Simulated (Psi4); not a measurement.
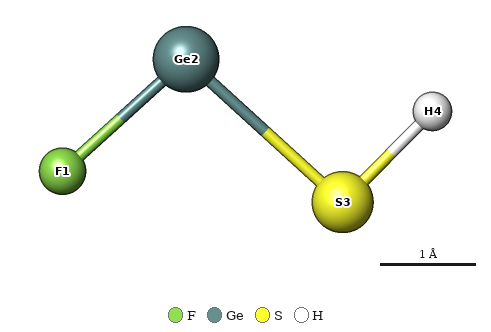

*The structure as given in the input (ball-and-stick view, seen on its broad side; atoms are numbered from 1 in the order of the input). Sticks mark near contacts.*

Single-point calculation of GeHSF

System: GeHSF.
Method: r2SCAN/def2-TZVPP, RKS, dispersion D4 (Psi4 1.11).

The geometry was optimised with PBE0/def2-TZVP.

Input (job.in):
```
memory 3300 mb

molecule geom {
  F     -1.907321     0.434195     0.607397
  Ge    -0.296318    -0.073689     1.091268
  S      0.554461    -0.050668    -0.975475
  H      1.764088    -0.441556    -0.536304
  symmetry c1
}

set scf_type df
set dft_radial_points 99
set dft_spherical_points 590

energy_value, wavefunction = energy('r2scan-d4/def2-TZVPP', return_wfn=True)
print_variables()
```

Machine: 2 threads of AMD EPYC (Zen 3), 189 GiB of memory available, shared host.

Run as:
```bash
psi4 job.in job.out -n 2
```

Log:
```
Psi4 1.11 release

   => Loading Basis Set <=

    Name: DEF2-TZVPP
    Role: ORBITAL
    Keyword: BASIS

   => R2SCAN-D4(BJ,EEQ)ATM: Empirical Dispersion <=

        a1 =       0.515592
        a2 =       5.773429
       alp =      16.000000
        s6 =       1.000000
        s8 =       0.601875
        s9 =       1.000000
        ga =       3.000000
        gc =       2.000000
        wf =       6.000000

         ---------------------------------------------------------
                                   SCF
                              RKS Reference
                        2 Threads,   3147 MiB Core
         ---------------------------------------------------------

  ==> Geometry <==

    Molecular point group: c1
    Full point group: C1

    Geometry (in Angstrom), charge = 0, multiplicity = 1:

       Center              X                  Y                   Z               Mass
    ------------   -----------------  -----------------  -----------------  -----------------
         F           -1.600448635235     0.428342220324     0.127022231555    18.998403162730
         GE           0.010554364765    -0.079541779676     0.610893231555    73.921177761000
         S            0.861333364765    -0.056520779676    -1.455849768445    31.972071174400
         H            2.070960364765    -0.447408779676    -1.016678768445     1.007825032230

  Running in c1 symmetry.

  Rotational constants: A =      0.38775  B =      0.12562  C =      0.09488 [cm^-1]
  Rotational constants: A =  11624.36578  B =   3766.00495  C =   2844.46813 [MHz]
  Nuclear repulsion =  247.529980483059717

  Charge       = 0
  Multiplicity = 1
  Electrons    = 58
  Nalpha       = 29
  Nbeta        = 29

  ==> Algorithm <==

  SCF Algorithm Type is DF.
  DIIS enabled.
  MOM disabled.
  Fractional occupation disabled.
  Guess Type is SAD.
  Energy threshold   = 1.00e-06
  Density threshold  = 1.00e-06
  Integral threshold = 1.00e-12

  ==> Primary Basis <==

  Basis Set: DEF2-TZVPP
    Blend: DEF2-TZVPP
    Number of shells: 47
    Number of basis functions: 135
    Number of Cartesian functions: 154
    Spherical Harmonics?: true
    Max angular momentum: 3

  ==> DFT Potential <==

   => LibXC <=

    Version 7.1.2

   => Composite Functional: R2SCAN-D4BJEEQATM <=

    r2SCAN Meta-GGA XC Functional  (0.1021/acs.jpclett.0c02405)

    Deriv               =              1
    GGA                 =           TRUE
    Meta                =           TRUE

    Exchange Hybrid     =          FALSE
    MP2 Hybrid          =          FALSE

   => Exchange Functionals <=

    1.0000   XC_MGGA_X_R2SCAN

   => Correlation Functionals <=

    1.0000   XC_MGGA_C_R2SCAN

   => LibXC Density Thresholds  <==

    XC_MGGA_C_R2SCAN:  1.00E-15
    XC_MGGA_X_R2SCAN:  1.00E-11

   => Molecular Quadrature <=

    Radial Scheme          =       TREUTLER
    Pruning Scheme         =           NONE
    Nuclear Scheme         =       TREUTLER

    Blocking Scheme        =         OCTREE
    BS radius alpha        =              1
    Pruning alpha          =              1
    Radial Points          =             99
    Spherical Points       =            590
    Total Points           =         220790
    Total Blocks           =           1665
    Max Points             =            256
    Max Functions          =            128
    Weights Tolerance      =       1.00E-15

   => Loading Basis Set <=

    Name: (DEF2-TZVPP AUX)
    Role: JKFIT
    Keyword: DF_BASIS_SCF

  ==> Integral Setup <==

  DFHelper Memory: AOs need 0.069 GiB; user supplied 0.807 GiB.
  SCF_SUBTYPE=INCORE selected. In-core MEM_DF algorithm will be used.
  Using in-core AOs.

  ==> MemDFJK: Density-Fitted J/K Matrices <==

    J tasked:                   Yes
    K tasked:                    No
    wK tasked:                   No
    Memory [MiB]:               826
    Algorithm:                 Core
    Schwarz Cutoff:           1E-12
    Mask sparsity (%):       5.6077
    Fitting Condition:        1E-10

   => Auxiliary Basis Set <=

  Basis Set: (DEF2-TZVPP AUX)
    Blend: DEF2-UNIVERSAL-JKFIT
    Number of shells: 129
    Number of basis functions: 489
    Number of Cartesian functions: 639
    Spherical Harmonics?: true
    Max angular momentum: 5

  Cached 100.0% of DFT collocation blocks in 1.498 [GiB].

  Minimum eigenvalue in the overlap matrix is 3.1285466672E-03.
  Reciprocal condition number of the overlap matrix is 6.7712224393E-04.
    Using symmetric orthogonalization.

  ==> Pre-Iterations <==

  SCF Guess: Superposition of Atomic Densities via on-the-fly atomic UHF (no occupation information).

   -------------------------
    Irrep   Nso     Nmo
   -------------------------
     A        135     135
   -------------------------
    Total     135     135
   -------------------------

  ==> Iterations <==

                           Total Energy        Delta E     RMS |[F,P]|

   @DF-RKS iter SAD: -2572.23548981871318   -2.57224e+03   0.00000e+00
   @DF-RKS iter   1: -2574.13933015994280   -1.90384e+00   2.29623e-02 ADIIS/DIIS
   @DF-RKS iter   2: -2561.24339055161636    1.28959e+01   6.97140e-02 ADIIS/DIIS
   @DF-RKS iter   3: -2575.31973196956415   -1.40763e+01   1.25343e-02 ADIIS/DIIS
   @DF-RKS iter   4: -2575.68044762417821   -3.60716e-01   6.88364e-04 ADIIS/DIIS
   @DF-RKS iter   5: -2575.67534689971853    5.10072e-03   9.24711e-04 ADIIS/DIIS
   @DF-RKS iter   6: -2575.68729672558993   -1.19498e-02   2.20080e-04 ADIIS/DIIS
   @DF-RKS iter   7: -2575.68771778125802   -4.21056e-04   6.80796e-05 DIIS
   @DF-RKS iter   8: -2575.68774395626860   -2.61750e-05   2.63706e-05 DIIS
   @DF-RKS iter   9: -2575.68774766624483   -3.70998e-06   9.86870e-06 DIIS
   @DF-RKS iter  10: -2575.68774846281985   -7.96575e-07   1.29430e-06 DIIS
   @DF-RKS iter  11: -2575.68774847771829   -1.48984e-08   4.47207e-07 DIIS
  Energy and wave function converged.

  ==> Post-Iterations <==

   Electrons on quadrature grid:
      Ntotal   =   58.0000004899 ; deviation = 4.899e-07

    Orbital Energies [Eh]
    ---------------------

    Doubly Occupied:

       1A   -398.190770     2A    -88.547694     3A    -49.625763
       4A    -44.116960     5A    -44.115186     6A    -44.114329
       7A    -24.459192     8A     -7.862114     9A     -6.192790
      10A     -5.806455    11A     -5.802613    12A     -5.801134
      13A     -4.348339    14A     -4.343176    15A     -4.339510
      16A     -1.175340    17A     -1.157736    18A     -1.156968
      19A     -1.154886    20A     -1.151053    21A     -1.089203
      22A     -0.705860    23A     -0.492384    24A     -0.398945
      25A     -0.371930    26A     -0.363772    27A     -0.356411
      28A     -0.266940    29A     -0.249867

    Virtual:

      30A     -0.115435    31A     -0.027782    32A     -0.003510
      33A      0.013912    34A      0.168502    35A      0.179781
      36A      0.187662    37A      0.199797    38A      0.199973
      39A      0.247393    40A      0.264483    41A      0.287268
      42A      0.288900    43A      0.322025    44A      0.335784
      45A      0.354290    46A      0.405913    47A      0.446544
      48A      0.473386    49A      0.486778    50A      0.507837
      51A      0.625591    52A      0.627356    53A      0.679364
      54A      0.709827    55A      0.800192    56A      0.815539
      57A      0.835027    58A      0.881045    59A      0.896758
      60A      0.921516    61A      0.963897    62A      1.004706
      63A      1.006595    64A      1.045746    65A      1.116292
      66A      1.135524    67A      1.150731    68A      1.171969
      69A      1.236710    70A      1.271658    71A      1.364987
      72A      1.462743    73A      1.537583    74A      1.559027
      75A      1.563815    76A      1.644640    77A      1.691906
      78A      1.785495    79A      1.817843    80A      1.830452
      81A      1.903503    82A      1.931849    83A      1.996926
      84A      1.997015    85A      2.061252    86A      2.088296
      87A      2.235887    88A      2.341272    89A      2.375108
      90A      2.430917    91A      2.521751    92A      2.610636
      93A      2.664271    94A      2.709530    95A      2.716141
      96A      2.796819    97A      2.830607    98A      3.289084
      99A      3.360790   100A      3.403745   101A      3.418734
     102A      3.450123   103A      3.683773   104A      3.700065
     105A      3.781547   106A      4.002238   107A      4.008129
     108A      4.092329   109A      4.116189   110A      4.196832
     111A      4.699883   112A      4.732658   113A      5.406794
     114A      6.743963   115A      6.751483   116A      6.752725
     117A      6.824291   118A      6.986894   119A      6.987412
     120A      6.988518   121A      6.994364   122A      7.022629
     123A      7.033697   124A      7.065058   125A      7.247807
     126A      8.365123   127A      8.372247   128A      8.585848
     129A      8.607003   130A      8.861389   131A      8.951136
     132A      9.133976   133A      9.269951   134A     19.833368
     135A     56.930890

    Final Occupation by Irrep:
              A
    DOCC [    29 ]
    NA   [    29 ]
    NB   [    29 ]

  @DF-RKS Final Energy: -2575.68774847771829

   => Energetics <=

    Nuclear Repulsion Energy =            247.5299804830597168
    One-Electron Energy =               -4078.8465346143357237
    Two-Electron Energy =                1371.1625918349416224
    DFT Exchange-Correlation Energy =    -115.5331416263420152
    Empirical Dispersion Energy =          -0.0006445550415050
    VV10 Nonlocal Energy =                  0.0000000000000000
    Total Energy =                      -2575.6877484777182872

Computation Completed

Properties will be evaluated at   0.000000,   0.000000,   0.000000 [a0]

Properties computed using the SCF density matrix

 Multipole Moments:

 ------------------------------------------------------------------------------------
     Multipole            Electronic (a.u.)      Nuclear  (a.u.)        Total (a.u.)
 ------------------------------------------------------------------------------------

 L = 1.  Multiply by 2.5417464519 to convert [e a0] to [Debye]
 Dipole X            :         -2.5713501            3.3750436            0.8036935
 Dipole Y            :         -0.1996383           -0.0793651           -0.2790034
 Dipole Z            :          7.2836932           -6.8379581            0.4457351
 Magnitude           :                                                    0.9604405

 ------------------------------------------------------------------------------------

	total time  =         75 seconds =       1.25 minutes

  Variable Map:
  ----------------------------------------------------------------------------
  "CURRENT ENERGY"                                    =>   -2575.687748477718
  "CURRENT REFERENCE ENERGY"                          =>   -2575.687748477718
  "DD SOLVATION ENERGY"                               =>       0.000000000000
  "DFT FUNCTIONAL TOTAL ENERGY"                       =>   -2575.687103922677
  "DFT TOTAL ENERGY"                                  =>   -2575.687748477718
  "DFT VV10 ENERGY"                                   =>       0.000000000000
  "DFT XC ENERGY"                                     =>    -115.533141626342
  "DISPERSION CORRECTION ENERGY"                      =>      -0.000644555042
  "GRID ELECTRONS ALPHA"                              =>      29.000000244970
  "GRID ELECTRONS BETA"                               =>      29.000000244970
  "GRID ELECTRONS TOTAL"                              =>      58.000000489940
  "NUCLEAR REPULSION ENERGY"                          =>     247.529980483060
  "ONE-ELECTRON ENERGY"                               =>   -4078.846534614336
  "PCM POLARIZATION ENERGY"                           =>       0.000000000000
  "PE ENERGY"                                         =>       0.000000000000
  "R2SCAN-D4(BJ,EEQ)ATM DISPERSION CORRECTION ENERGY" =>      -0.000644555042
  "SCF ITERATION ENERGY"                              =>   -2575.687748477718
  "SCF ITERATIONS"                                    =>      11.000000000000
  "SCF TOTAL ENERGY"                                  =>   -2575.687748477718
  "TWO-ELECTRON ENERGY"                               =>    1371.162591834942
  "XC GRID RADIAL POINTS"                             =>      99.000000000000
  "XC GRID SPHERICAL POINTS"                          =>     590.000000000000
  "XC GRID TOTAL POINTS"                              =>  220790.000000000000

  Array Variable Map:
  ----------------------------------------------------------------------------
  "CURRENT DIPOLE"                                    =>       0.803693540810 ... 0.445735117352 1 by 3
  "SCF DIPOLE"                                        =>       0.803693540810 ... 0.445735117352 1 by 3
  "SCF TOTAL ENERGIES"                                =>   -2572.235489818713 ... -2575.687748477718 1 by 12

    Psi4 run time: 0:01:15.60
```

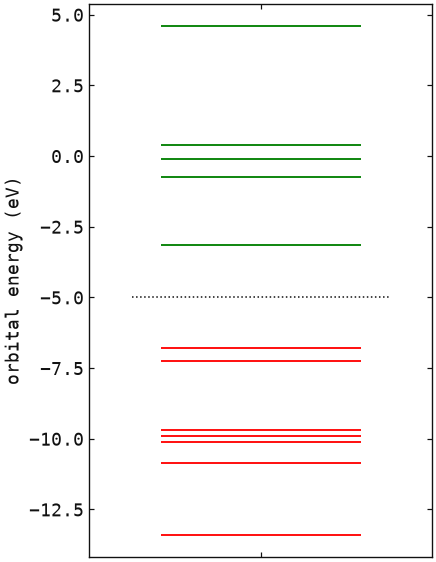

*Orbital energies near the frontier; the dotted line parts filled from empty levels, and levels within 0.02 eV of each other stand side by side.*

Highest filled −6.80 eV, lowest empty −3.14 eV, 3.66 eV apart.

Summary:

```tsv
quantity	value
outcome	converged
total energy	−2575.687748 hartree
dispersion energy	−0.000645 hartree
basis functions	135
HOMO	−6.80 eV
LUMO	−3.14 eV
dipole moment	2.44 D
wall time	79 s (CPU time 2.7 min)
peak memory	1.9 GiB
```
